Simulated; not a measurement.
# Ti2C: a trial structure relaxed

Aim: relax Ti2C from this start, random cell with space group Fddd (No. 70), and see where it ends.

Computed with an electronic-structure code (DFT PBE, scalar-relativistic, plane waves, PAW, unless a step's input says otherwise).

### Step 1. Starting point

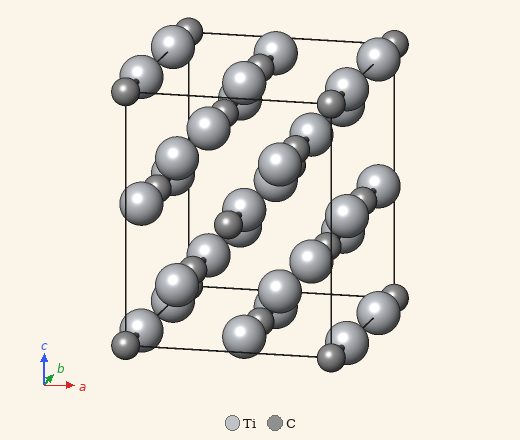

Start, viewed slightly off an axis; titanium light grey, carbon grey. Atoms on the faces are drawn again on the opposite ones. The cell drawn here is the conventional one.

Coordinates:

```
CELL_PARAMETERS angstrom
0.00000 3.70809 3.76136
3.05289 0.00000 3.76136
3.05289 3.70809 0.00000
ATOMIC_POSITIONS crystal
Ti 0.25000 0.75000 0.25000
Ti 0.75000 0.25000 0.75000
Ti 0.00000 0.50000 0.00000
Ti 0.50000 0.00000 0.50000
C 0.00000 0.00000 0.00000
C 0.25000 0.25000 0.25000
```

### Step 2. Coarse relaxation

Input file input.yaml:

```yaml
crystal:
  lattice:
    - [0.0, 3.7080895363, 3.7613646302]
    - [3.0528917348, 0.0, 3.7613646302]
    - [3.0528917348, 3.7080895363, 0.0]
  atoms:
    - { symbol: Ti, position: [0.25, 0.75, 0.25] }
    - { symbol: Ti, position: [0.75, 0.25, 0.75] }
    - { symbol: Ti, position: [0.0, 0.5, 0.0] }
    - { symbol: Ti, position: [0.5, 0.0, 0.5] }
    - { symbol: C, position: [0.0, 0.0, 0.0] }
    - { symbol: C, position: [0.25, 0.25, 0.25] }
basis:
  ecutwfc: 420
kpoints:
  mp_grid: { grid: [4, 4, 4] }
hamiltonian:
  xc: pbe
scf:
  occupations: { method: gaussian, width: 0.1 }
  lower_state_search: "off"
output:
  forces: true
  stress: true
  eigenvalues: true
relax:
  adjacent_minimum: "off"
  f_tol: 0.04
  max_steps: 70
  cell: { stress_tol: 0.4 }
```

On the command line:

```console
> dft run input.yaml --threads 1 --pin off --max-ram 2560MiB --backend cpu --events-out ev --progress --plain --runs-dir out
```

Standard output:

```text
Warning: RAYON_NUM_THREADS=1 ignored (pool sized by the plan → 1); use --threads N
Engine: dft, x86_64-unknown-linux-gnu
Pseudopotentials: kind: paw
Pseudopotential: Ti, paw, valence charge 12, recommended cutoff 420 eV (normal), Ti.paw
Pseudopotential: C, paw, valence charge 4, recommended cutoff 420 eV (normal), C.paw
Functional definition: PBE
  parameter kappa = 0.804
  parameter beta = 0.06672455060314922
  exchange = pbe_x(kappa = kappa, mu = beta*pi^2/3)
  correlation = pbe_c(beta = beta)
Crystal: 6 atoms, lattice volume = 85.160 Å³
Basis set: ecut = 420 eV, 1651 PW (Γ), exchange–correlation on 72×72×72 points (8 copies of the dense FFT grid, shifted against one another)
Bands: 34, of which v1, the nominal top of the filled ones, is band 28 counted from 1 (27 counted from 0)
Symmetry: 8 space group operations
Space group: Fddd (ITA 70), of the structure as read, at distance tolerance 4.4e-5 Å
k-points: 18 of 64
Non-local potential: Ti, projectors of the file, l = 0: 3, l = 1: 2, l = 2: 3, l = 3: 1
Non-local potential: C, projectors of the file, l = 0: 2, l = 1: 2, l = 2: 1
PAW form: soft (Blöchl's): semilocal exchange-correlation on the pseudo side does not see the compensation charge
PAW one-centre angular grid: Ti, 590 points (default); XC on 64 Gauss nodes
PAW one-centre angular grid: C, 110 points (default); XC on 64 Gauss nodes
Initial density: superposition of atomic densities (neutral atoms: chi_scale 0, normalization atom), corrected by the library's trained network
Initial wavefunctions: pseudopotential atomic-orbital guess
Functional: x = pbe(κ = 0.804, μ = 0.2195149727645171), c = pbe(β = 0.06672455060314922)
SCF iter   1: F=—  HF=-10500.833620 eV  |F-HF|=—  |Δ(HF+E_count)|=         —  Δρ=6.95e-3  dr2=1.42e-2  ethr=1.77e-3  ⟨swp⟩=5.1  Hψ=2432  notcnv=0
preconditioner: auto → Kerker (q_TF=auto, 2.544 Å⁻¹)  [metal: Δε(μ)=0.010 eV  Ē_g=4.576 eV  σ=0.100 eV  W_gap=0.06  n_scr=18 (ndim 8)  ℏωp=19.7 eV  f_vac=0.000  D(μ)=8.11/eV (n_scr^D=104)]
SCF iter   2: F=—  HF=-10500.833875 eV  |F-HF|=—  |Δ(HF+E_count)|=   2.55e-4  Δρ=3.82e-3  dr2=4.51e-3  ethr=2.53e-5  ⟨swp⟩=1.8  Hψ=833  notcnv=0
SCF iter   3: F=—  HF=-10500.834584 eV  |F-HF|=—  |Δ(HF+E_count)|=   7.09e-4  Δρ=9.05e-4  dr2=5.66e-4  ethr=8.05e-6  ⟨swp⟩=2.1  Hψ=796  notcnv=0
SCF iter   4: F=—  HF=-10500.834558 eV  |F-HF|=—  |Δ(HF+E_count)|=   2.65e-5  Δρ=2.69e-4  dr2=6.25e-5  ethr=1.01e-6  ⟨swp⟩=2.0  Hψ=809  notcnv=0
SCF iter   5: F=—  HF=-10500.834550 eV  |F-HF|=—  |Δ(HF+E_count)|=   7.50e-6  Δρ=7.98e-5  dr2=5.36e-6  ethr=1.12e-7  ⟨swp⟩=1.8  Hψ=645  notcnv=0
SCF iter   6: F=—  HF=-10500.834550 eV  |F-HF|=—  |Δ(HF+E_count)|=   3.17e-7  Δρ=1.67e-5  dr2=2.95e-7  ethr=9.57e-9  ⟨swp⟩=2.1  Hψ=767  notcnv=0
SCF iter   7: F=-10500.834550 eV  HF=-10500.834550 eV  |F-HF|=1.00e-9  |Δ(HF+E_count)|=   9.99e-9  Δρ=3.81e-6  dr2=1.14e-8  ethr=1.79e-10  ⟨swp⟩=6.5  Hψ=2120  notcnv=0
SCF 1 converged in 7 iterations: F = -10500.834550 eV  dr2 = 1.14e-8
relax step   1: F+E_penalty+E_count = -10500.83454998 eV  Δ(F+E_penalty+E_count) = +0.000e0 eV  max|allowed force component| = 2.767e0 eV/Å  Δτ_max = 0.0000 Å  P = +2.557 GPa  Ω = 85.160 Å³  (7 SCF iters, dr2 threshold 1.00e-7 eV, accepted)
Crystal: 6 atoms, lattice volume = 81.567 Å³
Basis set: ecut = 420 eV, 1581 PW (Γ), exchange–correlation on 72×72×72 points (8 copies of the dense FFT grid, shifted against one another)
Initial density: handed on by an earlier stage of this run
Initial wavefunctions: those handed on with the density
iter 1 solved again at ethr=1.72e-4 eV; its pass at ethr=3.10e-3 eV (dr2=9.65e-2 eV) is discarded
SCF iter   1: F=—  HF=-10502.192860 eV  |F-HF|=—  |Δ(HF+E_count)|=         —  Δρ=1.35e-2  dr2=9.73e-2  ethr=1.72e-4  ⟨swp⟩=1.1  Hψ=3436  notcnv=0
preconditioner: auto → Kerker (q_TF=auto, 2.563 Å⁻¹)  [metal: Δε(μ)=0.043 eV  Ē_g=4.727 eV  σ=0.100 eV  W_gap=0.24  n_scr=18 (ndim 8)  ℏωp=20.1 eV  f_vac=0.000  D(μ)=5.75/eV (n_scr^D=62)]
SCF iter   2: F=—  HF=-10502.166957 eV  |F-HF|=—  |Δ(HF+E_count)|=   2.59e-2  Δρ=6.75e-3  dr2=2.53e-2  ethr=1.72e-4  ⟨swp⟩=3.0  Hψ=1057  notcnv=0
SCF iter   3: F=—  HF=-10502.159722 eV  |F-HF|=—  |Δ(HF+E_count)|=   7.24e-3  Δρ=1.04e-3  dr2=7.74e-4  ethr=4.51e-5  ⟨swp⟩=2.0  Hψ=826  notcnv=0
SCF iter   4: F=—  HF=-10502.159689 eV  |F-HF|=—  |Δ(HF+E_count)|=   3.25e-5  Δρ=3.55e-4  dr2=7.39e-5  ethr=1.38e-6  ⟨swp⟩=2.1  Hψ=837  notcnv=0
SCF iter   5: F=—  HF=-10502.159693 eV  |F-HF|=—  |Δ(HF+E_count)|=   3.56e-6  Δρ=9.16e-5  dr2=6.18e-6  ethr=1.32e-7  ⟨swp⟩=2.1  Hψ=827  notcnv=0
SCF iter   6: F=-10502.159693 eV  HF=-10502.159693 eV  |F-HF|=1.05e-7  |Δ(HF+E_count)|=   8.90e-8  Δρ=1.71e-5  dr2=2.50e-7  ethr=1.07e-9  ⟨swp⟩=6.8  Hψ=2832  notcnv=0
SCF 2 converged in 6 iterations: F = -10502.159693 eV  dr2 = 2.50e-7
relax step   2: F+E_penalty+E_count = -10502.15969290 eV  Δ(F+E_penalty+E_count) = -1.325e0 eV  max|allowed force component| = 1.089e0 eV/Å  Δτ_max = 0.0253 Å  P = +0.516 GPa  Ω = 81.567 Å³  energy of the carried Pulay correction = +3.059e-3 eV  (6 SCF iters, dr2 threshold 6.00e-7 eV, accepted)
Crystal: 6 atoms, lattice volume = 79.149 Å³
Basis set: ecut = 420 eV, 1547 PW (Γ), exchange–correlation on 72×72×72 points (8 copies of the dense FFT grid, shifted against one another)
iter 1 solved again at ethr=1.76e-4 eV; its pass at ethr=3.10e-3 eV (dr2=9.87e-2 eV) is discarded
SCF iter   1: F=—  HF=-10503.116338 eV  |F-HF|=—  |Δ(HF+E_count)|=         —  Δρ=1.30e-2  dr2=1.03e-1  ethr=1.76e-4  ⟨swp⟩=1.0  Hψ=3563  notcnv=0
preconditioner: auto → Kerker (q_TF=auto, 2.575 Å⁻¹)  [metal: Δε(μ)=0.034 eV  Ē_g=4.875 eV  σ=0.100 eV  W_gap=0.19  n_scr=18 (ndim 8)  ℏωp=20.4 eV  f_vac=0.000  D(μ)=5.12/eV (n_scr^D=60)]
SCF iter   2: F=—  HF=-10503.093566 eV  |F-HF|=—  |Δ(HF+E_count)|=   2.28e-2  Δρ=6.90e-3  dr2=2.67e-2  ethr=1.76e-4  ⟨swp⟩=2.0  Hψ=843  notcnv=0
SCF iter   3: F=—  HF=-10503.085751 eV  |F-HF|=—  |Δ(HF+E_count)|=   7.82e-3  Δρ=1.55e-3  dr2=2.15e-3  ethr=4.77e-5  ⟨swp⟩=2.1  Hψ=769  notcnv=0
SCF iter   4: F=—  HF=-10503.085336 eV  |F-HF|=—  |Δ(HF+E_count)|=   4.15e-4  Δρ=4.27e-4  dr2=1.07e-4  ethr=3.85e-6  ⟨swp⟩=2.0  Hψ=815  notcnv=0
SCF iter   5: F=—  HF=-10503.085324 eV  |F-HF|=—  |Δ(HF+E_count)|=   1.15e-5  Δρ=9.44e-5  dr2=6.78e-6  ethr=1.91e-7  ⟨swp⟩=2.4  Hψ=920  notcnv=0
SCF iter   6: F=-10503.085324 eV  HF=-10503.085324 eV  |F-HF|=1.40e-7  |Δ(HF+E_count)|=   8.13e-7  Δρ=1.97e-5  dr2=3.14e-7  ethr=1.07e-9  ⟨swp⟩=5.3  Hψ=3255  notcnv=0
SCF 3 converged in 6 iterations: F = -10503.085324 eV  dr2 = 3.14e-7
relax step   3: F+E_penalty+E_count = -10503.08532352 eV  Δ(F+E_penalty+E_count) = -9.256e-1 eV  max|allowed force component| = 1.026e-1 eV/Å  Δτ_max = 0.0100 Å  P = +0.688 GPa  Ω = 79.149 Å³  energy of the carried Pulay correction = +5.193e-3 eV  (6 SCF iters, dr2 threshold 6.00e-7 eV, accepted)
[... from here on, the SCF cycles and remarks between the steps are left out ...]
relax step   4: F+E_penalty+E_count = -10503.71778691 eV  Δ(F+E_penalty+E_count) = -6.325e-1 eV  max|allowed force component| = 9.929e-2 eV/Å  Δτ_max = 0.0389 Å  P = +2.557 GPa  Ω = 78.038 Å³  energy of the carried Pulay correction = +6.194e-3 eV  (6 SCF iters, dr2 threshold 6.00e-7 eV, accepted)
relax step   5: F+E_penalty+E_count = -10504.10445303 eV  Δ(F+E_penalty+E_count) = -3.867e-1 eV  max|allowed force component| = 2.220e-2 eV/Å  Δτ_max = 0.0490 Å  P = +1.217 GPa  Ω = 78.994 Å³  energy of the carried Pulay correction = +5.331e-3 eV  (6 SCF iters, dr2 threshold 6.00e-7 eV, accepted)
relax step   6: F+E_penalty+E_count = -10504.16084377 eV  Δ(F+E_penalty+E_count) = -5.639e-2 eV  max|allowed force component| = 2.534e-2 eV/Å  Δτ_max = 0.0278 Å  P = -0.568 GPa  Ω = 79.938 Å³  energy of the carried Pulay correction = +4.489e-3 eV  (6 SCF iters, dr2 threshold 6.00e-7 eV, accepted)
relax step   7: F+E_penalty+E_count = -10504.16506847 eV  Δ(F+E_penalty+E_count) = -4.225e-3 eV  max|allowed force component| = 1.045e-2 eV/Å  Δτ_max = 0.0075 Å  P = +0.157 GPa  Ω = 79.539 Å³  energy of the carried Pulay correction = +4.844e-3 eV  (6 SCF iters, dr2 threshold 6.00e-7 eV, accepted)
relax step   8: F+E_penalty+E_count = -10504.24344277 eV  Δ(F+E_penalty+E_count) = -7.837e-2 eV  max|allowed force component| = 5.123e-2 eV/Å  Δτ_max = 0.0000 Å  P = +1.436 GPa  Ω = 79.539 Å³  stress off target by 3.43e0 GPa  SCF on the basis re-selected at this cell (its energy is not comparable with the rows above)  (6 SCF iters)
relax step   9: F+E_penalty+E_count = -10504.25643815 eV  Δ(F+E_penalty+E_count) = -1.300e-2 eV  max|allowed force component| = 5.765e-3 eV/Å  Δτ_max = 0.0117 Å  P = +0.368 GPa  Ω = 80.271 Å³  energy of the carried Pulay correction = -6.470e-4 eV  (6 SCF iters, dr2 threshold 6.00e-7 eV, accepted)
relax step  10: F+E_penalty+E_count = -10504.25714008 eV  Δ(F+E_penalty+E_count) = -7.019e-4 eV  max|allowed force component| = 2.769e-3 eV/Å  Δτ_max = 0.0035 Å  P = -0.009 GPa  Ω = 80.521 Å³  energy of the carried Pulay correction = -8.670e-4 eV  (6 SCF iters, dr2 threshold 6.00e-7 eV, accepted)
iter 1 solved again at ethr=4.05e-8 eV; its pass at ethr=3.10e-3 eV (dr2=2.27e-5 eV) is discarded
SCF iter   1: F=—  HF=-10504.257960 eV  |F-HF|=—  |Δ(HF+E_count)|=         —  Δρ=1.31e-4  dr2=5.25e-7  ethr=4.05e-8  ⟨swp⟩=3.5  Hψ=3846  notcnv=0
preconditioner: auto → Resta (q_TF=auto, 2.568 Å⁻¹)  ε∞=18.2  [insulator: Δε(μ)=0.127 eV  Ē_g=4.895 eV  σ=0.100 eV  W_gap=0.63  n_scr=22 (ndim 8)  ℏωp=20.3 eV  f_vac=0.000  D(μ)=1.82/eV (n_scr^D=10)  ε∞_Penn≈18.2]
SCF iter   2: F=—  HF=-10504.257980 eV  |F-HF|=—  |Δ(HF+E_count)|=   1.96e-5  Δρ=6.66e-5  dr2=1.24e-7  ethr=9.37e-10  ⟨swp⟩=2.0  Hψ=765  notcnv=0
SCF iter   3: F=—  HF=-10504.257989 eV  |F-HF|=—  |Δ(HF+E_count)|=   9.09e-6  Δρ=6.57e-6  dr2=4.63e-9  ethr=2.21e-10  ⟨swp⟩=2.0  Hψ=821  notcnv=0
iter 4 did not close the SCF: its close was put off for the readings that it lacked (scf_convergence_deferred on its scf_iter line)
SCF iter   4: F=-10504.257989 eV  HF=-10504.257989 eV  |F-HF|=4.29e-10  |Δ(HF+E_count)|=   6.78e-8  Δρ=7.48e-7  dr2=8.70e-11  ethr=8.27e-12  ⟨swp⟩=3.0  Hψ=1154  notcnv=0
iter 5 did not close the SCF: its close was put off for the readings that it lacked (scf_convergence_deferred on its scf_iter line)
SCF iter   5: F=-10504.257989 eV  HF=-10504.257989 eV  |F-HF|=0.00e0  |Δ(HF+E_count)|=  4.38e-10  Δρ=1.06e-7  dr2=5.79e-12  ethr=1.00e-12  ⟨swp⟩=1.0  Hψ=612  notcnv=0
SCF iter   6: F=-10504.257989 eV  HF=-10504.257989 eV  |F-HF|=1.82e-12  |Δ(HF+E_count)|=  1.82e-12  Δρ=2.69e-8  dr2=3.94e-13  ethr=1.00e-12  ⟨swp⟩=1.3  Hψ=1352  notcnv=0
SCF 11 converged in 6 iterations: F = -10504.257989 eV  dr2 = 3.94e-13
relax step  11: F+E_penalty+E_count = -10504.25798877 eV  Δ(F+E_penalty+E_count) = -8.487e-4 eV  max|allowed force component| = 2.527e-3 eV/Å  Δτ_max = 0.0000 Å  P = +0.005 GPa  Ω = 80.521 Å³  stress off target by 4.91e-2 GPa  SCF on the basis re-selected at this cell (its energy is not comparable with the rows above)  (6 SCF iters)
basis re-selected at this cell: Δ(F+E_penalty+E_count) = -8.487e-4 eV, ΔP = +0.014 GPa vs the last step (what re-selecting the basis moved, of the pressure what is left beyond the Pulay correction that the steps carried, after the strain that the cell walked since its last selection, with what the two solves' SCF thresholds leave and, on support functions, any second-order correction that the steps lacked; it is no measure of the basis error at this ecutwfc). This SCF's stress stands 4.91e-2 GPa from its target on what of the cell is left free (relax.cell.stress_tol is 4.00e-1 GPa) and its largest allowed force component is 2.53e-3 eV/Å (relax.f_tol is 4.00e-2 eV/Å): within both
SCF converged after 6 iterations
Free energy (F): -10504.257989 eV
Harris-Foulkes:  -10504.257989 eV  (|F-HF|=1.82e-12)
Internal energy: -10504.248864 eV  (E = F + TS)
E sigma→0 (E₀):  -10504.253426 eV
Entropy (-TS):   -0.009125 eV (-1.521 meV/atom)
Fermi energy:    12.913650 eV
--- Per-component energies (eV) ---
  E_band       = -607.249024
  E_kinetic    = 1267.527046
  E_local      = -3528.932776  (includes V_loc(G=0)·N_el)
  E_nonlocal   = 79.454441
  E_hartree    = 1438.419069
  E_xc         = -488.964904
  E_vxc        = -610.966514  (∫ρ·V_xc dr)
  E_paw        = -4385.208560  (= ΣΔE_a)
  E_vpaw       = -691.169908  (= ΣTr[D̂ρ^β])
  E_aug_tail   = 0.000562  (compensation charges beyond the density's cutoff)
  E_ewald      = -4886.543742
  E_smearing   = -0.009125  (= −TS)
  E_closure    = -0.000000  (closes the sum)
  Σ components = -10504.257989   (vs F -10504.257989, Δ=0.00e0)
--- Forces (eV/Å), atoms counted from 1 ---
  atom   1  Ti    -0.00000000     0.00252748     0.00000000
  atom   2  Ti     0.00000000    -0.00252748     0.00000000
  atom   3  Ti     0.00000000    -0.00252748    -0.00000000
  atom   4  Ti     0.00000000     0.00252748    -0.00000000
  atom   5  C      0.00000000    -0.00000000    -0.00000000
  atom   6  C      0.00000000     0.00000000     0.00000000
  max |Σ_I F_I| component: 3.90e-18 eV/Å
--- Stress (GPa, compression-positive) ---
       -0.011549       0.000000      -0.000000
        0.000000       0.049059       0.000000
       -0.000000       0.000000      -0.023326
  P = ⅓ Tr σ = 0.0047 GPa (0.047 kbar)
--- Band table (eV; the first three rows and the last of 18) ---
  k-point 0: bands = ["-43.7973", "-43.6986", "-43.6979", "-43.6865", "-20.2191", "-20.1405", "-20.1404", "-20.1353", "-20.1352", "-19.9739", "-19.9738", "-19.9625", "-19.9593", "-19.7977", "-19.7976", "-19.7902", "1.3993", "2.6892", "9.8905", "10.0092", "10.5406", "10.5408", "10.6999", "10.7001", "10.8082", "11.4586", "11.6625", "13.4401", "13.4406", "13.5311", "14.1035", "14.7525", "14.9470", "15.1035"]
  k-point 1: bands = ["-43.7793", "-43.7094", "-43.6994", "-43.6921", "-20.1945", "-20.1756", "-20.1489", "-20.1163", "-20.0625", "-20.0088", "-19.9942", "-19.9598", "-19.8908", "-19.8598", "-19.8278", "-19.8022", "1.8422", "2.9014", "8.9467", "9.4309", "10.1767", "10.3314", "10.4069", "10.4955", "11.2181", "11.8791", "11.9350", "13.0041", "13.1005", "13.8954", "14.0022", "14.3330", "14.7201", "14.8612"]
  k-point 2: bands = ["-43.7472", "-43.7285", "-43.7117", "-43.6929", "-20.1758", "-20.1162", "-20.1083", "-20.1010", "-20.0859", "-20.0701", "-19.9961", "-19.9938", "-19.8764", "-19.8714", "-19.8366", "-19.8251", "2.4437", "3.0724", "8.0879", "8.7109", "9.9805", "10.0599", "10.1194", "10.4611", "11.8201", "11.9726", "12.4340", "12.4485", "12.6778", "13.7965", "14.4365", "14.4653", "14.6730", "14.7069"]
  k-point 17: bands = ["-43.7200", "-43.7200", "-43.7198", "-43.7198", "-20.3091", "-20.3091", "-20.1750", "-20.1750", "-20.0007", "-20.0007", "-19.9025", "-19.9025", "-19.8408", "-19.8408", "-19.8043", "-19.8043", "3.4872", "3.4872", "7.8827", "7.8827", "8.6088", "8.6088", "9.8725", "9.8725", "12.4850", "12.4850", "12.4975", "12.4975", "13.5977", "13.5977", "13.7411", "13.7411", "15.0172", "15.0172"]
--- Relaxed structure (9 steps of the walk, 9 accepted, 2 SCFs on fresh bases) ---
  F+E_penalty+E_count = -10504.25798877 eV   max|allowed force component| = 2.527e-3 eV/Å   (the final SCF, on the basis selected at the relaxed cell)
  cell:  # Å, volume = 80.5213 Å³
    - [6.535279069942713e-33, 4.455666224800916, 3.006073895880546]
    - [3.005856727337385, -8.483121827546402e-34, 3.006073895880546]
    - [3.005856727337385, 4.455666224800916, 8.29260049168849e-33]
  atoms:
    - { symbol: Ti, position: [0.23543201011798204, 0.7645679898820179, 0.2354320101179821] }
    - { symbol: Ti, position: [0.764567989882018, 0.23543201011798198, 0.7645679898820181] }
    - { symbol: Ti, position: [0.014567989882017962, 0.48543201011798204, 0.014567989882017962] }
    - { symbol: Ti, position: [0.48543201011798204, 0.014567989882017962, 0.4854320101179821] }
    - { symbol: C, position: [-1.5594045208409988e-19, 1.559404520840984e-19, -1.5594045208409641e-19] }
    - { symbol: C, position: [0.25, 0.25, 0.25] }
```

Run time: 35 s. Hardware: 1 thread of Intel Xeon Platinum 8488C (Sapphire Rapids), shared host; peak memory 0.42 GiB.

Step by step:

```csv
step,energy from step 1 (eV/cell),largest force component (eV/Å),pressure (GPa),volume (Å³)
1,0.0000,2.7670,2.56,85.16
2,-1.3251,1.0886,0.52,81.57
3,-2.2508,0.1026,0.69,79.15
4,-2.8832,0.0993,2.56,78.04
5,-3.2699,0.0222,1.22,78.99
6,-3.3263,0.0253,-0.57,79.94
7,-3.3305,0.0104,0.16,79.54
8,-3.4089,0.0512,1.44,79.54
9,-3.4219,0.0058,0.37,80.27
10,-3.4226,0.0028,-0.01,80.52
11,-3.4234,0.0025,0.00,80.52
```

Step 1 is the start. Steps 8, 11 each repeat the geometry before them on a plane-wave basis chosen anew, so the energy can jump there without any move.

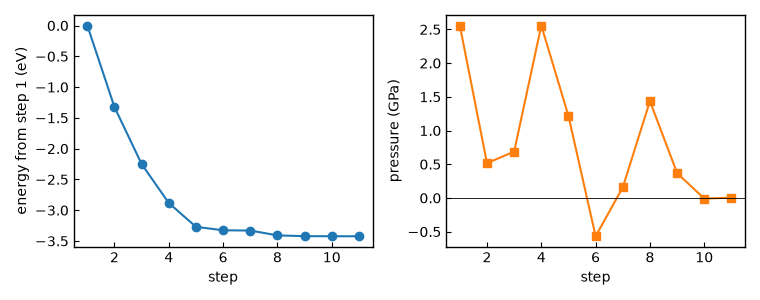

Energy and pressure along the relaxation.

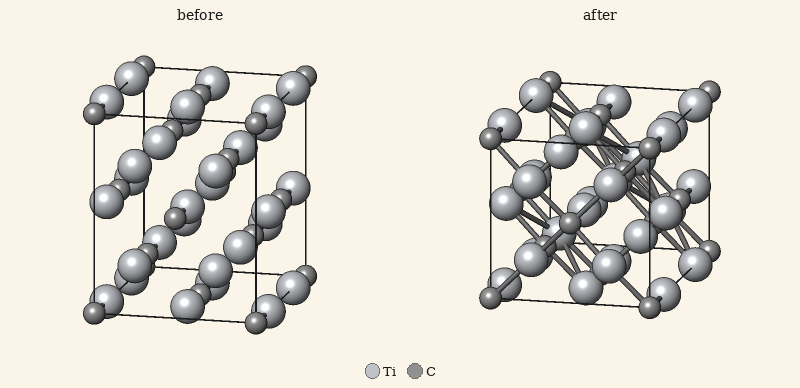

The structure before (left) and after (right) the relaxation, drawn at the same scale.

Lengths and angles in the start's conventional setting:

|  | before | after | change |
| --- | --- | --- | --- |
| a (Å) | 6.106 | 6.012 | -1.5 % |
| b (Å) | 7.416 | 8.911 | +20.2 % |
| c (Å) | 7.523 | 6.012 | -20.1 % |
| volume (Å³/atom) | 14.19 | 13.42 | -5.4 % |
| shortest distance (Å) | 1.854 | 2.098 | +13.2 % |
| space group (0.01 Å) | Fddd | I4_1/amd | changed |

(Continued in part 2 of 2.)
